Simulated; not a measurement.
# Os: what a guessed cell relaxes into

Aim: relax a trial structure of Os and see where it ends.

Program: an electronic-structure code. Level of theory: DFT PBE, scalar-relativistic, plane waves, PAW. These are calculated values, not measurements.

### 1 The starting structure

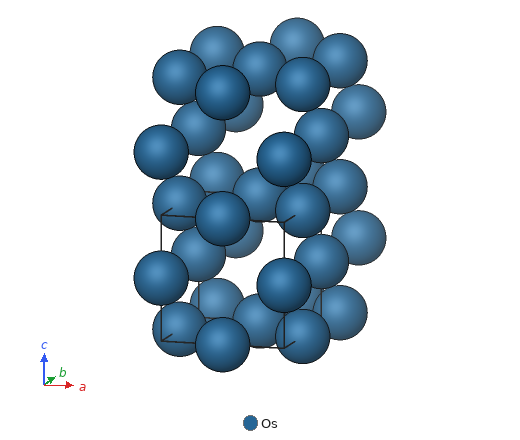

Start, viewed slightly off an axis; osmium blue. 1×2×2 cells are drawn. Atoms on the faces are drawn again on the opposite ones.

As a file:

```cif
data_structure
_symmetry_space_group_name_H-M 'Pm-3m'
_symmetry_Int_Tables_number 221
_cell_length_a 3.6296
_cell_length_b 3.6296
_cell_length_c 3.6296
_cell_angle_alpha 90.000
_cell_angle_beta 90.000
_cell_angle_gamma 90.000
_cell_volume 47.82
loop_
_atom_site_label
_atom_site_type_symbol
_atom_site_symmetry_multiplicity
_atom_site_Wyckoff_symbol
_atom_site_fract_x
_atom_site_fract_y
_atom_site_fract_z
_atom_site_occupancy
Os1 Os 3 d 0.50000 0.00000 0.00000 1
```

A structure generator made this guess: random cell by space group and Wyckoff sites (Pm-3m, No. 221). Lengths come from tabulated atomic sizes and are only a guess.

### 2 The guess as it stands, on a coarse mesh

Contents of input.yaml:

```yaml
crystal:
  lattice:
    - [3.62957139, 0.0, 0.0]
    - [0.0, 3.62957139, 0.0]
    - [0.0, 0.0, 3.62957139]
  atoms:
    - { symbol: Os, position: [0.5, 0.0, 0.0] }
    - { symbol: Os, position: [0.0, 0.5, 0.0] }
    - { symbol: Os, position: [0.0, 0.0, 0.5] }
basis:
  ecutwfc: 420
kpoints:
  mp_grid: { grid: [6, 6, 6] }
hamiltonian:
  xc: pbe
scf:
  occupations: { method: gaussian, width: 0.1 }
  lower_state_search: "off"
output:
  forces: true
  stress: true
  eigenvalues: true
```

Started as:

```
dft run input.yaml --threads 1 --pin off --max-ram 2560MiB --backend cpu --events-out ev --progress --plain --runs-dir out
```

Standard output, cut to the lines that bear on the results:

```text
[...]
SCF converged after 7 iterations
Free energy (F): -34149.633374 eV
[...]
E sigma→0 (E₀):  -34149.621354 eV
Entropy (-TS):   -0.024041 eV (-8.014 meV/atom)
Fermi energy:    22.136353 eV
[...]
--- Forces (eV/Å), atoms counted from 1 ---
  atom   1  Os     0.00000000    -0.00000000     0.00000000
  atom   2  Os     0.00000000    -0.00000000     0.00000000
  atom   3  Os     0.00000000     0.00000000    -0.00000000
[...]
--- Stress (GPa, compression-positive) ---
       23.823858      -0.000000       0.000000
       -0.000000      23.823858       0.000000
        0.000000       0.000000      23.823858
  P = ⅓ Tr σ = 23.8239 GPa (238.239 kbar)
--- Band table (eV; the first three rows and the last of 20) ---
[...]
```

It took 3.5 s on 1 thread of Intel Xeon at 2.50GHz (Skylake/Cascade Lake), shared host; peak memory 0.32 GiB.

The probe gives pressure 23.8 GPa, largest force 0.00 eV/Å, gap on this mesh none (metal). A cheap, loose relaxation comes first.

### 3 Rough relaxation on the coarse mesh

input.yaml, as its differences from that of step 2:

```diff
@@ -22 +22,6 @@
   eigenvalues: true
+relax:
+  adjacent_minimum: "off"
+  f_tol: 0.04
+  max_steps: 70
+  cell: { stress_tol: 0.4 }
```

Started as:

```
dft run input.yaml --threads 1 --pin off --max-ram 2560MiB --backend cpu --events-out ev --progress --plain --runs-dir out
```

Standard output:

```text
Warning: RAYON_NUM_THREADS=1 ignored (pool sized by the plan → 1); use --threads N
Engine: dft, x86_64-unknown-linux-gnu
Pseudopotentials: kind: paw
Pseudopotential: Os, paw, valence charge 16, recommended cutoff 420 eV (normal), Os.paw
Functional definition: PBE
  parameter kappa = 0.804
  parameter beta = 0.06672455060314922
  exchange = pbe_x(kappa = kappa, mu = beta*pi^2/3)
  correlation = pbe_c(beta = beta)
Crystal: 3 atoms, lattice volume = 47.815 Å³
Basis set: ecut = 420 eV, 925 PW (Γ), exchange–correlation on 50×50×50 points (8 copies of the dense FFT grid, shifted against one another)
Bands: 29, of which v1, the nominal top of the filled ones, is band 24 counted from 1 (23 counted from 0)
Symmetry: 48 space group operations
Space group: Pm-3m (ITA 221), of the structure as read, at distance tolerance 3.6e-5 Å
k-points: 20 of 216
Non-local potential: Os, projectors of the file, l = 0: 3, l = 1: 2, l = 2: 2, l = 3: 1
PAW form: soft (Blöchl's): semilocal exchange-correlation on the pseudo side does not see the compensation charge
PAW one-centre angular grid: Os, 590 points (default); XC on 64 Gauss nodes
Initial density: superposition of atomic densities (neutral atoms: chi_scale 0, normalization atom), corrected by the library's trained network
Initial wavefunctions: pseudopotential atomic-orbital guess
Functional: x = pbe(κ = 0.804, μ = 0.2195149727645171), c = pbe(β = 0.06672455060314922)
SCF iter   1: F=—  HF=-34149.643835 eV  |F-HF|=—  |Δ(HF+E_count)|=         —  Δρ=1.51e-2  dr2=4.28e-2  ethr=1.77e-3  ⟨swp⟩=5.5  Hψ=2199  notcnv=0
preconditioner: auto → LDOS  [metal: Δε(μ)=0.027 eV  Ē_g=5.412 eV  σ=0.100 eV  W_gap=0.15  n_scr=18 (ndim 8)  ℏωp=26.3 eV  f_vac=0.012  D(μ)=4.00/eV (n_scr^D=56)  β→1.0]
SCF iter   2: F=—  HF=-34149.637512 eV  |F-HF|=—  |Δ(HF+E_count)|=   6.32e-3  Δρ=5.68e-3  dr2=1.33e-2  ethr=8.91e-5  ⟨swp⟩=2.1  Hψ=1030  notcnv=0  defer=2
preconditioner: auto → Kerker (q_TF=auto, 2.730 Å⁻¹)  [metal: Δε(μ)=0.022 eV  Ē_g=5.399 eV  σ=0.100 eV  W_gap=0.12  n_scr=18 (ndim 8)  ℏωp=26.3 eV  f_vac=0.009  D(μ)=5.37/eV (n_scr^D=80)  β→0.5]
SCF iter   3: F=—  HF=-34149.633425 eV  |F-HF|=—  |Δ(HF+E_count)|=   4.09e-3  Δρ=1.74e-3  dr2=7.62e-4  ethr=2.76e-5  ⟨swp⟩=2.1  Hψ=795  notcnv=0  defer=2
SCF iter   4: F=—  HF=-34149.633403 eV  |F-HF|=—  |Δ(HF+E_count)|=   2.24e-5  Δρ=2.64e-4  dr2=6.73e-5  ethr=1.59e-6  ⟨swp⟩=2.4  Hψ=751  notcnv=0  defer=2
SCF iter   5: F=—  HF=-34149.633372 eV  |F-HF|=—  |Δ(HF+E_count)|=   3.05e-5  Δρ=1.04e-4  dr2=6.28e-6  ethr=1.40e-7  ⟨swp⟩=2.0  Hψ=792  notcnv=0  defer=2
SCF iter   6: F=—  HF=-34149.633374 eV  |F-HF|=—  |Δ(HF+E_count)|=   1.49e-6  Δρ=2.34e-5  dr2=1.70e-7  ethr=1.31e-8  ⟨swp⟩=2.0  Hψ=772  notcnv=0  defer=2
SCF iter   7: F=-34149.633374 eV  HF=-34149.633374 eV  |F-HF|=1.60e-10  |Δ(HF+E_count)|=   3.20e-8  Δρ=4.62e-6  dr2=7.49e-9  ethr=2.08e-10  ⟨swp⟩=6.0  Hψ=2081  notcnv=0
SCF 1 converged in 7 iterations: F = -34149.633374 eV  dr2 = 7.49e-9
relax step   1: F+E_penalty+E_count = -34149.63337382 eV  Δ(F+E_penalty+E_count) = +0.000e0 eV  max|allowed force component| = 1.324e-29 eV/Å  Δτ_max = 0.0000 Å  P = +23.824 GPa  Ω = 47.815 Å³  (7 SCF iters, dr2 threshold 1.00e-7 eV, accepted)
Crystal: 3 atoms, lattice volume = 55.155 Å³
Basis set: ecut = 420 eV, 1045 PW (Γ), exchange–correlation on 50×50×50 points (8 copies of the dense FFT grid, shifted against one another)
Initial density: handed on by an earlier stage of this run
Initial wavefunctions: those handed on with the density
iter 1 solved again at ethr=9.27e-5 eV; its pass at ethr=3.10e-3 eV (dr2=4.45e-2 eV) is discarded
SCF iter   1: F=—  HF=-34149.680314 eV  |F-HF|=—  |Δ(HF+E_count)|=         —  Δρ=7.73e-3  dr2=4.65e-2  ethr=9.27e-5  ⟨swp⟩=1.8  Hψ=2754  notcnv=0
preconditioner: auto → LDOS  [metal: Δε(μ)=0.021 eV  Ē_g=4.473 eV  σ=0.100 eV  W_gap=0.12  n_scr=18 (ndim 8)  ℏωp=24.5 eV  f_vac=0.020  D(μ)=6.64/eV (n_scr^D=80)  β→1.0]
SCF iter   2: F=—  HF=-34149.677581 eV  |F-HF|=—  |Δ(HF+E_count)|=   2.73e-3  Δρ=7.67e-3  dr2=2.21e-2  ethr=9.27e-5  ⟨swp⟩=3.0  Hψ=1158  notcnv=0
SCF iter   3: F=—  HF=-34149.671335 eV  |F-HF|=—  |Δ(HF+E_count)|=   6.25e-3  Δρ=8.84e-4  dr2=6.01e-4  ethr=4.61e-5  ⟨swp⟩=2.3  Hψ=911  notcnv=0
SCF iter   4: F=—  HF=-34149.671281 eV  |F-HF|=—  |Δ(HF+E_count)|=   5.42e-5  Δρ=1.62e-4  dr2=1.92e-5  ethr=1.25e-6  ⟨swp⟩=2.4  Hψ=857  notcnv=0
SCF iter   5: F=—  HF=-34149.671266 eV  |F-HF|=—  |Δ(HF+E_count)|=   1.44e-5  Δρ=4.84e-5  dr2=7.90e-7  ethr=3.99e-8  ⟨swp⟩=2.5  Hψ=923  notcnv=0
SCF iter   6: F=-34149.671266 eV  HF=-34149.671266 eV  |F-HF|=2.50e-8  |Δ(HF+E_count)|=   2.02e-7  Δρ=6.28e-6  dr2=1.00e-8  ethr=6.25e-10  ⟨swp⟩=5.7  Hψ=2340  notcnv=0
the search or the solves at the SCF's close seem to have found levels that the self-consistency loop had missed (the run counts 2). By its estimate they hold under 1e-12 electrons; where the run keeps them, the occupations were computed again with them
SCF 2 converged in 6 iterations: F = -34149.671266 eV  dr2 = 1.00e-8
relax step   2: F+E_penalty+E_count = -34149.67126632 eV  Δ(F+E_penalty+E_count) = -3.789e-2 eV  max|allowed force component| = 6.399e-30 eV/Å  Δτ_max = 0.0000 Å  P = -16.700 GPa  Ω = 55.155 Å³  energy of the carried Pulay correction = -3.659e-3 eV  (6 SCF iters, dr2 threshold 3.00e-7 eV, accepted)
Crystal: 3 atoms, lattice volume = 51.873 Å³
Basis set: ecut = 420 eV, 1021 PW (Γ), exchange–correlation on 50×50×50 points (8 copies of the dense FFT grid, shifted against one another)
iter 1 solved again at ethr=1.37e-5 eV; its pass at ethr=3.10e-3 eV (dr2=6.58e-3 eV) is discarded
SCF iter   1: F=—  HF=-34149.879138 eV  |F-HF|=—  |Δ(HF+E_count)|=         —  Δρ=3.26e-3  dr2=6.78e-3  ethr=1.37e-5  ⟨swp⟩=1.9  Hψ=2783  notcnv=0
preconditioner: auto → Kerker (q_TF=auto, 2.693 Å⁻¹)  [metal: Δε(μ)=0.040 eV  Ē_g=4.858 eV  σ=0.100 eV  W_gap=0.22  n_scr=18 (ndim 8)  ℏωp=25.3 eV  f_vac=0.009  D(μ)=4.88/eV (n_scr^D=56)]
SCF iter   2: F=—  HF=-34149.878180 eV  |F-HF|=—  |Δ(HF+E_count)|=   9.58e-4  Δρ=1.68e-3  dr2=2.50e-3  ethr=1.37e-5  ⟨swp⟩=1.0  Hψ=580  notcnv=0
SCF iter   3: F=—  HF=-34149.877676 eV  |F-HF|=—  |Δ(HF+E_count)|=   5.04e-4  Δρ=4.86e-4  dr2=2.32e-4  ethr=5.21e-6  ⟨swp⟩=2.0  Hψ=765  notcnv=0
SCF iter   4: F=—  HF=-34149.877633 eV  |F-HF|=—  |Δ(HF+E_count)|=   4.31e-5  Δρ=1.49e-4  dr2=1.49e-5  ethr=4.84e-7  ⟨swp⟩=2.1  Hψ=768  notcnv=0
SCF iter   5: F=—  HF=-34149.877640 eV  |F-HF|=—  |Δ(HF+E_count)|=   7.59e-6  Δρ=4.64e-5  dr2=1.31e-6  ethr=3.09e-8  ⟨swp⟩=2.1  Hψ=805  notcnv=0
SCF iter   6: F=-34149.877641 eV  HF=-34149.877641 eV  |F-HF|=8.44e-8  |Δ(HF+E_count)|=   6.94e-7  Δρ=1.13e-5  dr2=6.90e-8  ethr=6.25e-10  ⟨swp⟩=5.6  Hψ=2155  notcnv=0
SCF 3 converged in 6 iterations: F = -34149.877641 eV  dr2 = 6.90e-8
relax step   3: F+E_penalty+E_count = -34149.87764109 eV  Δ(F+E_penalty+E_count) = -2.064e-1 eV  max|allowed force component| = 7.100e-30 eV/Å  Δτ_max = 0.0000 Å  P = -2.457 GPa  Ω = 51.873 Å³  energy of the carried Pulay correction = -2.089e-3 eV  (6 SCF iters, dr2 threshold 3.00e-7 eV, accepted)
Crystal: 3 atoms, lattice volume = 51.347 Å³
iter 1 solved again at ethr=5.20e-7 eV; its pass at ethr=3.10e-3 eV (dr2=2.50e-4 eV) is discarded
SCF iter   1: F=—  HF=-34149.881496 eV  |F-HF|=—  |Δ(HF+E_count)|=         —  Δρ=5.37e-4  dr2=2.04e-4  ethr=5.20e-7  ⟨swp⟩=2.0  Hψ=2631  notcnv=0
preconditioner: auto → LDOS  [metal: Δε(μ)=0.038 eV  Ē_g=4.921 eV  σ=0.100 eV  W_gap=0.21  n_scr=18 (ndim 8)  ℏωp=25.4 eV  f_vac=0.010  D(μ)=5.19/eV (n_scr^D=80)  β→1.0]
SCF iter   2: F=—  HF=-34149.881458 eV  |F-HF|=—  |Δ(HF+E_count)|=   3.82e-5  Δρ=5.06e-4  dr2=1.00e-4  ethr=4.25e-7  ⟨swp⟩=3.0  Hψ=1122  notcnv=0
SCF iter   3: F=—  HF=-34149.881429 eV  |F-HF|=—  |Δ(HF+E_count)|=   2.87e-5  Δρ=6.80e-5  dr2=2.95e-6  ethr=2.09e-7  ⟨swp⟩=2.1  Hψ=841  notcnv=0
SCF iter   4: F=-34149.881429 eV  HF=-34149.881429 eV  |F-HF|=2.19e-8  |Δ(HF+E_count)|=   3.44e-7  Δρ=1.14e-5  dr2=8.97e-8  ethr=6.25e-10  ⟨swp⟩=3.5  Hψ=2265  notcnv=0
SCF 4 converged in 4 iterations: F = -34149.881429 eV  dr2 = 8.97e-8
relax step   4: F+E_penalty+E_count = -34149.88142889 eV  Δ(F+E_penalty+E_count) = -3.788e-3 eV  max|allowed force component| = 7.100e-30 eV/Å  Δτ_max = 0.0000 Å  P = +0.339 GPa  Ω = 51.347 Å³  energy of the carried Pulay correction = -1.828e-3 eV  (4 SCF iters, dr2 threshold 3.00e-7 eV, accepted)
Initial wavefunctions: pseudopotential atomic-orbital guess (no wavefunctions were taken with the density)
iter 1 solved again at ethr=2.26e-7 eV; its pass at ethr=3.10e-3 eV (dr2=1.09e-4 eV) is discarded
SCF iter   1: F=—  HF=-34149.882116 eV  |F-HF|=—  |Δ(HF+E_count)|=         —  Δρ=5.30e-4  dr2=5.41e-6  ethr=2.26e-7  ⟨swp⟩=3.6  Hψ=3636  notcnv=0
preconditioner: auto → LDOS  [metal: Δε(μ)=0.039 eV  Ē_g=4.921 eV  σ=0.100 eV  W_gap=0.21  n_scr=18 (ndim 8)  ℏωp=25.4 eV  f_vac=0.010  D(μ)=5.25/eV (n_scr^D=80)  β→1.0]
SCF iter   2: F=—  HF=-34149.882767 eV  |F-HF|=—  |Δ(HF+E_count)|=   6.51e-4  Δρ=2.20e-5  dr2=1.05e-7  ethr=1.13e-8  ⟨swp⟩=2.0  Hψ=1015  notcnv=0
SCF iter   3: F=—  HF=-34149.882777 eV  |F-HF|=—  |Δ(HF+E_count)|=   9.70e-6  Δρ=7.96e-6  dr2=2.83e-8  ethr=2.18e-10  ⟨swp⟩=2.0  Hψ=1064  notcnv=0
SCF iter   4: F=-34149.882777 eV  HF=-34149.882777 eV  |F-HF|=5.38e-10  |Δ(HF+E_count)|=   8.61e-9  Δρ=1.31e-6  dr2=7.29e-10  ethr=4.00e-12  ⟨swp⟩=3.9  Hψ=2689  notcnv=0
SCF 5 converged in 4 iterations: F = -34149.882777 eV  dr2 = 7.29e-10
relax step   5: F+E_penalty+E_count = -34149.88277703 eV  Δ(F+E_penalty+E_count) = -1.348e-3 eV  max|allowed force component| = 4.821e-30 eV/Å  Δτ_max = 0.0000 Å  P = +0.301 GPa  Ω = 51.347 Å³  stress off target by 3.01e-1 GPa  SCF on the basis re-selected at this cell (its energy is not comparable with the rows above)  (4 SCF iters)
basis re-selected at this cell: Δ(F+E_penalty+E_count) = -1.348e-3 eV, ΔP = -0.038 GPa vs the last step (what re-selecting the basis moved, of the pressure what is left beyond the Pulay correction that the steps carried, after the strain that the cell walked since its last selection, with what the two solves' SCF thresholds leave and, on support functions, any second-order correction that the steps lacked; it is no measure of the basis error at this ecutwfc). This SCF's stress stands 3.01e-1 GPa from its target on what of the cell is left free (relax.cell.stress_tol is 4.00e-1 GPa) and its largest allowed force component is 4.82e-30 eV/Å (relax.f_tol is 4.00e-2 eV/Å): within both
SCF converged after 4 iterations
Free energy (F): -34149.882777 eV
Harris-Foulkes:  -34149.882777 eV  (|F-HF|=5.38e-10)
Internal energy: -34149.856504 eV  (E = F + TS)
E sigma→0 (E₀):  -34149.869641 eV
Entropy (-TS):   -0.026273 eV (-8.758 meV/atom)
Fermi energy:    20.221738 eV
--- Per-component energies (eV) ---
  E_band       = -449.963488
  E_kinetic    = 1682.743849
  E_local      = -3431.867340  (includes V_loc(G=0)·N_el)
  E_nonlocal   = -3.880998
  E_hartree    = 1389.500600
  E_xc         = -796.602220
  E_vxc        = -847.376895  (∫ρ·V_xc dr)
  E_paw        = -27035.509015  (= ΣΔE_a)
  E_vpaw       = -628.583867  (= ΣTr[D̂ρ^β])
  E_aug_tail   = -0.000187  (compensation charges beyond the density's cutoff)
  E_ewald      = -5954.241193
  E_smearing   = -0.026273  (= −TS)
  E_closure    = 0.000000  (closes the sum)
  Σ components = -34149.882777   (vs F -34149.882777, Δ=0.00e0)
--- Forces (eV/Å), atoms counted from 1 ---
  atom   1  Os     0.00000000    -0.00000000     0.00000000
  atom   2  Os    -0.00000000    -0.00000000    -0.00000000
  atom   3  Os     0.00000000     0.00000000     0.00000000
  max |Σ_I F_I| component: 5.26e-30 eV/Å
--- Stress (GPa, compression-positive) ---
        0.301091       0.000000      -0.000000
        0.000000       0.301091      -0.000000
       -0.000000      -0.000000       0.301091
  P = ⅓ Tr σ = 0.3011 GPa (3.011 kbar)
--- Band table (eV; the first three rows and the last of 20) ---
  k-point 0: bands = ["-66.0666", "-65.9203", "-65.9203", "-25.9261", "-25.9261", "-25.9261", "-25.3139", "-25.3139", "-25.3139", "-24.9824", "-24.9824", "-24.9824", "10.4904", "13.2234", "14.4705", "14.4705", "14.4705", "14.9944", "14.9944", "19.9995", "19.9995", "19.9995", "21.9107", "21.9107", "23.5227", "24.2809", "24.2809", "24.2809", "24.3929"]
  k-point 1: bands = ["-66.0580", "-65.9290", "-65.9203", "-25.8916", "-25.8916", "-25.8694", "-25.3257", "-25.3257", "-25.3179", "-25.0529", "-25.0084", "-25.0084", "10.9165", "13.5411", "14.5740", "14.7789", "14.7789", "15.0501", "15.3930", "19.7259", "19.7259", "19.7552", "21.2762", "21.9171", "22.1839", "22.1839", "22.8105", "22.9592", "24.2826"]
  k-point 2: bands = ["-66.0357", "-65.9512", "-65.9201", "-25.8094", "-25.8094", "-25.7104", "-25.3638", "-25.3638", "-25.3260", "-25.2396", "-25.0593", "-25.0593", "11.9973", "14.2952", "14.8065", "15.2353", "15.6554", "15.6554", "16.4546", "18.8105", "18.8105", "19.2565", "19.8044", "20.1920", "20.6547", "20.6547", "21.3469", "22.1220", "24.2859"]
  k-point 19: bands = ["-65.9685", "-65.9685", "-65.9685", "-26.2820", "-25.8062", "-25.8062", "-25.8062", "-25.0405", "-25.0405", "-24.9938", "-24.9938", "-24.9938", "13.6929", "13.6929", "13.6929", "14.3627", "17.3167", "17.3167", "17.3167", "19.6156", "19.6156", "19.6156", "20.6153", "21.0337", "21.0337", "21.9668", "21.9668", "21.9668", "23.5251"]
--- Relaxed structure (4 steps of the walk, 4 accepted, 1 SCFs on fresh bases) ---
  F+E_penalty+E_count = -34149.88277703 eV   max|allowed force component| = 4.821e-30 eV/Å   (the final SCF, on the basis selected at the relaxed cell)
  cell:  # Å, volume = 51.3466 Å³
    - [3.716812383574135, -6.419766481290791e-35, -5.135813185032628e-34]
    - [1.925929944387235e-34, 3.716812383574135, 0.0]
    - [-5.135813185032628e-34, 0.0, 3.716812383574135]
  atoms:
    - { symbol: Os, position: [0.5, -4.421848884815855e-36, 7.369748141353722e-37] }
    - { symbol: Os, position: [-1.768739553926085e-35, 0.5, -1.0317647397900709e-35] }
    - { symbol: Os, position: [-1.768739553926019e-35, 2.2109244424087758e-36, 0.5] }
```

It took 16 s on 1 thread of Intel Xeon at 2.50GHz (Skylake/Cascade Lake), shared host; peak memory 0.34 GiB.

Step by step:

| step | energy from step 1 (eV/cell) | largest force component (eV/Å) | pressure (GPa) | volume (Å³) |
| --- | --- | --- | --- | --- |
| 1 | 0.0000 | 0.0000 | 23.82 | 47.82 |
| 2 | -0.0379 | 0.0000 | -16.70 | 55.15 |
| 3 | -0.2443 | 0.0000 | -2.46 | 51.87 |
| 4 | -0.2481 | 0.0000 | 0.34 | 51.35 |
| 5 | -0.2494 | 0.0000 | 0.30 | 51.35 |

Step 1 is the start. Step 5 repeats the geometry before it on a plane-wave basis chosen anew for that cell, so its energy need not be comparable with the rows above.

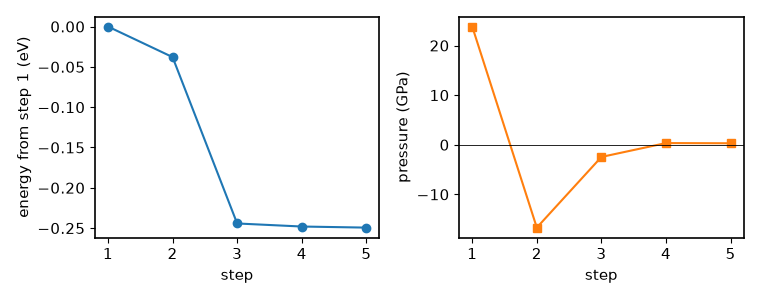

Energy and pressure along the relaxation.

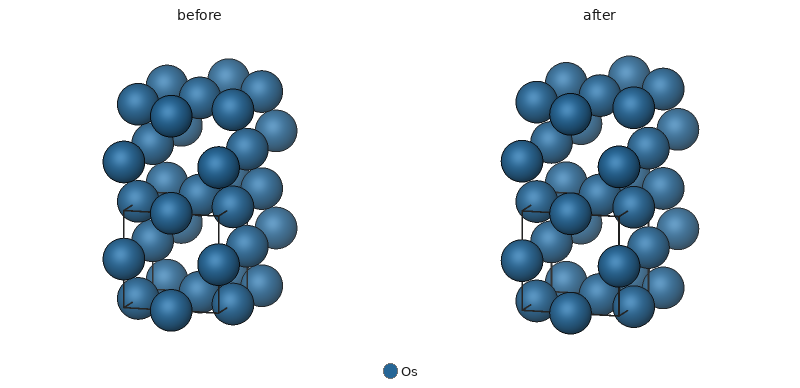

Before and after, at one scale.

|  | before | after | change |
| --- | --- | --- | --- |
| a (Å) | 3.630 | 3.717 | +2.4 % |
| b (Å) | 3.630 | 3.717 | +2.4 % |
| c (Å) | 3.630 | 3.717 | +2.4 % |
| volume (Å³/atom) | 15.94 | 17.12 | +7.4 % |
| shortest distance (Å) | 2.566 | 2.628 | +2.4 % |
| space group (0.01 Å) | Pm-3m | Pm-3m | same |

Forces and stress were held to the start's 48 operations: a distortion of lower symmetry was not tested.

### 4 Spin check on a coarse mesh

Contents of input.yaml:

```yaml
crystal:
  lattice:
    - [3.7168123836, 0.0, 0.0]
    - [0.0, 3.7168123836, 0.0]
    - [0.0, 0.0, 3.7168123836]
  atoms:
    - { symbol: Os, position: [0.5, 0.0, 0.0], spin: 1.0 }
    - { symbol: Os, position: [0.0, 0.5, 0.0], spin: 1.0 }
    - { symbol: Os, position: [0.0, 0.0, 0.5], spin: 1.0 }
basis:
  ecutwfc: 420
kpoints:
  mp_grid: { grid: [6, 6, 6] }
hamiltonian:
  xc: pbe
scf:
  occupations: { method: gaussian, width: 0.1 }
  lower_state_search: "off"
output:
  forces: true
  stress: true
  eigenvalues: true
  populations: true
magnetization:
  spin_polarized: true
```

Started as:

```
dft run input.yaml --threads 1 --pin off --max-ram 2560MiB --backend cpu --events-out ev --progress --plain --runs-dir out
```

Standard output, cut to the lines that bear on the results:

```text
[...]
SCF converged after 15 iterations
Magnetization: 0.0000 μB (24.0000 up, 24.0000 down)
Absolute magnetization: 0.0000 μB (∫|ρ↑−ρ↓|, with the PAW one-centre terms)
Spin contamination: 0.0000 ħ² per cell (⟨S²⟩ above its minimum at these occupations)
Per-site moments (μB) at R_I (Å): [(1.0945134631178194e-5, 1.0841255868471995), (1.0945134631364174e-5, 1.0841255868471995), (1.0945134631339755e-5, 1.0841255868471995)]
Free energy (F): -34149.882777 eV
[...]
E sigma→0 (E₀):  -34149.869641 eV
Entropy (-TS):   -0.026273 eV (-8.758 meV/atom)
Fermi energy:    20.221735 eV
[...]
--- Forces (eV/Å), atoms counted from 1 ---
  atom   1  Os    -0.00000000    -0.00000000    -0.00000000
  atom   2  Os     0.00000000     0.00000000    -0.00000000
  atom   3  Os     0.00000000    -0.00000000     0.00000000
[...]
--- Stress (GPa, compression-positive) ---
        0.301093       0.000000      -0.000000
        0.000000       0.301093       0.000000
        0.000000       0.000000       0.301093
  P = ⅓ Tr σ = 0.3011 GPa (3.011 kbar)
--- Band table (eV; the first three rows and the last of 40) ---
[...]
--- Löwdin populations: 3 sites ---
  site symbol       q [e]    m [muB]
     0     Os     15.8722     0.0000
     1     Os     15.8722     0.0000
     2     Os     15.8722     0.0000
  spilling = 0.007990 (of n_electrons = 48.000000)
```

It took 11 s on 1 thread of Intel Xeon at 2.50GHz (Skylake/Cascade Lake), shared host; peak memory 0.34 GiB.

Site by site:

```tsv
atom	Löwdin electrons
Os1	15.87
Os2	15.87
Os3	15.87
```

The Löwdin counts miss 0.38 of the 48 electrons, which the atomic orbitals do not span, so they are no charges.

The same cell is solved with trial moments on Os. The largest site moment that stays is 0.00 μB and the cell's total 0.00 μB. The workflow keeps spin only above 0.25 μB on a site, so the next run goes without spin.

(Continued in part 2 of 2.)
